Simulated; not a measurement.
# 1T-SnS₂ bilayer: electron bands in an electric field

1T-SnS₂ bilayer, with a = 3.666 Å in the plane. A PBE calculation by the program (a plane-wave cutoff of 420 eV and 18 × 18 × 1 k-points). The field stands at right angles to the layer. Each panel has its zero at its own valence-band top.

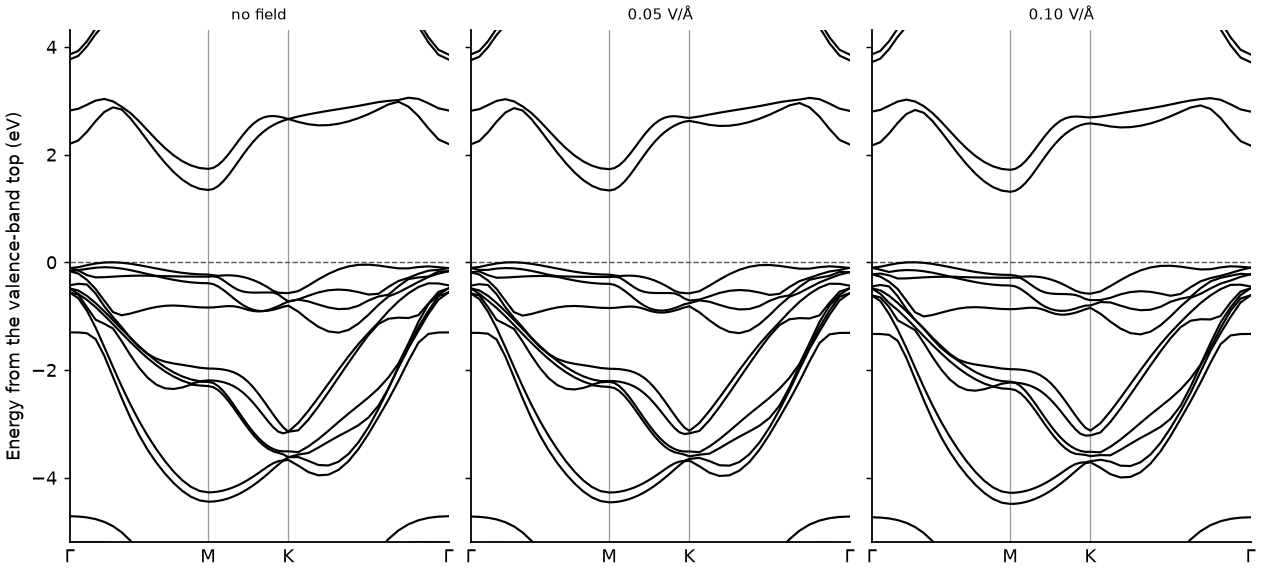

| field | gap on the path (eV) | smallest vertical gap (eV) | valence top | conduction bottom |
| --- | --- | --- | --- | --- |
| no field | 1.34 | 1.57 | between Γ and M (about 31 % of the way from Γ) | M |
| 0.05 V/Å | 1.33 | 1.56 | between Γ and M (about 31 % of the way from Γ) | M |
| 0.10 V/Å | 1.31 | 1.54 | between Γ and M (about 31 % of the way from Γ) | M |

The gap on this path is largest with no field, 1.34 eV, and smallest with 0.10 V/Å, 1.31 eV. Gaps from PBE tend to fall short of measured ones, often by a third or more. Spin–orbit coupling is left out.

Measured cost of the runs behind these results (PBE-D3(BJ), SnS2, 6 atoms, k-mesh 18×18×1, cutoff 420 eV), all on 4 threads of Arm Neoverse V1, shared host:

| run | wall time |
| --- | --- |
| SCF, bands and DOS | 31 s |
| SCF and bands | 20 s |
| SCF and bands (altered settings) | 19 s |
